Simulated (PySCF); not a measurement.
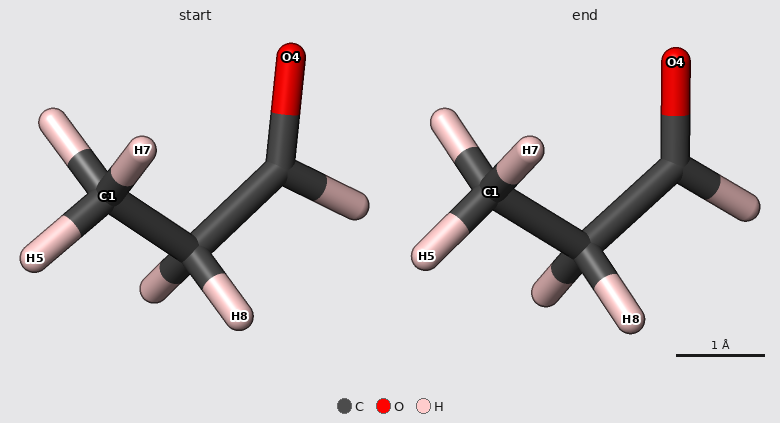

The structure of C3H6O before (left) and after (right) a relaxation, at one scale.

Style: stick. Shown from a free direction.

The start comes from MMFF94s. Its atoms were then displaced at random by about 0.03 Å.

Computed with PBE0-D3(BJ)/def2-SVP geometry optimisation, gas phase (PySCF 2.14.0, density-fitted response routines). 

### What changed between the two?

The energy falls by 0.906 eV in 6 geometry steps. The atom that moves furthest after the best rigid fit is a C atom (0.099 Å). By element the largest moves are C 0.099 Å, O 0.082 Å, H 0.075 Å. Near-neighbour distances that change, for instance: C–C 1.418 → 1.515 Å, C–O 1.284 → 1.202 Å, C–H 1.026 → 1.106 Å, C–H 1.165 → 1.099 Å. Among the angles between lasting bonds that change: O–C–H 110.8° → 120.6°, C–C–O 132.3° → 124.7°, H–C–H 101.3° → 108.4°.

Run time: the PBE0-D3(BJ)/def2-SVP geometry optimisation behind this (10 atoms in its input) needed 14 s on one thread of Arm Neoverse V1, with a peak memory of 0.35 GiB. The host was shared with other jobs.
